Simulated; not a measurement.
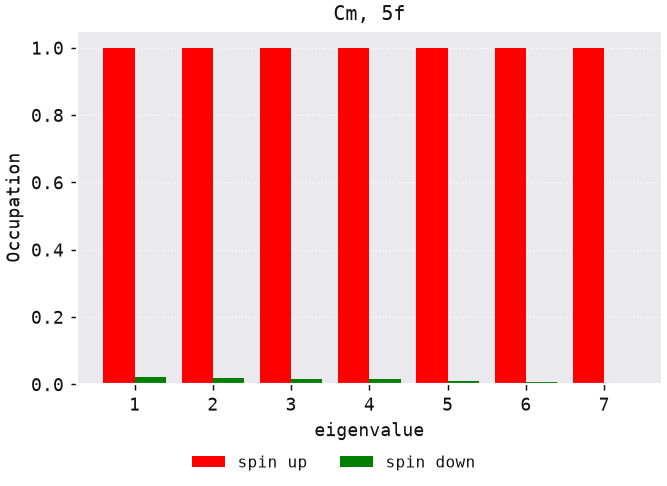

What does the plot show?

Eigenvalues of the local occupation matrix of the f shell (Löwdin-orthogonalised atomic projectors). System: CmCl$_{3}$, space group Cmcm, 8 atoms in the cell, PuBr3 type. Computed with an electronic-structure code: DFT PBE+U, scalar-relativistic, plane waves, PAW, Ueff = 4 eV on Cm f, spin-polarised, 4×4×2 k mesh, 420 eV cutoff.

Counting eigenvalues over 0.6 as filled, Cm has 7 filled f states (f⁷), 7 up and 0 down; the eigenvalues sum to 7.1.

The run may have settled in a state above the lowest, so this need not be the ground state. The structure was built from a prototype or by substitution, so it need not be a known phase. The k mesh is coarse for this system. Spin-orbit coupling is left out, which matters for Cm.

Timing: the PBE+U single point behind this (8 atoms in its input) took 18 s on 4 threads (processor not recorded). The program was a development build.
